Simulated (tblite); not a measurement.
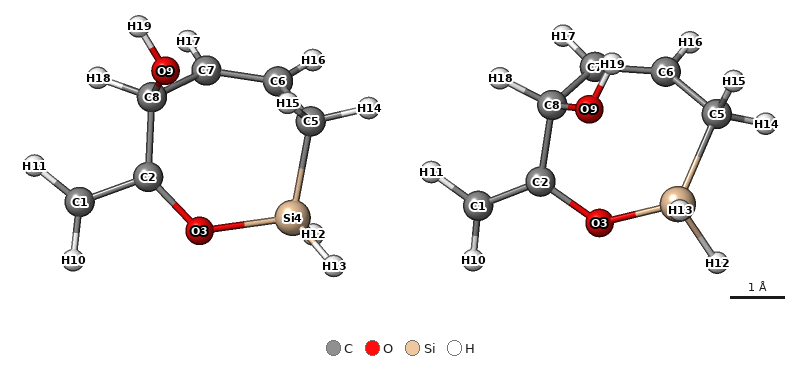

Two geometries of C$_{6}$H$_{10}$O$_{2}$Si, drawn at one scale. One is the start of a relaxation, the other its converged end. Style: ball-and-stick. Shown face on.

These are results of GFN2-xTB geometry optimisation, gas phase (tblite 0.8.0), not measurements. 

Which geometry has the lower energy?

Answer. The right one is the relaxed one. After 121 geometry steps the energy has fallen by 92.3 kJ/mol. The largest move after the best rigid fit is that of H13, 1.82 Å. Largest moves by element: H 1.82 Å, O 0.87 Å, Si 0.66 Å, C 0.62 Å. Some distances before and after: Si4–O9 3.843 → 2.605 Å, O3–Si4 1.749 → 1.634 Å, Si4–C5 1.851 → 1.919 Å, C2–O3 1.385 → 1.340 Å. Bond angles that change, for instance: O3–C2–C8 133.6° → 114.3°, O3–Si4–H12 107.3° → 95.8°, C1–C2–C8 112.6° → 123.6°. Among other motions, torsion angles change about Si4–C5 by about 70°, O3–Si4 by about 70°, C8–O9 by about 55°.

Time and hardware: the GFN2-xTB geometry optimisation behind this (19 atoms in its input) took 1.1 s on one thread of Arm Neoverse V1, with a peak memory of 0.18 GiB. The host was shared with other jobs, which can slow a run.
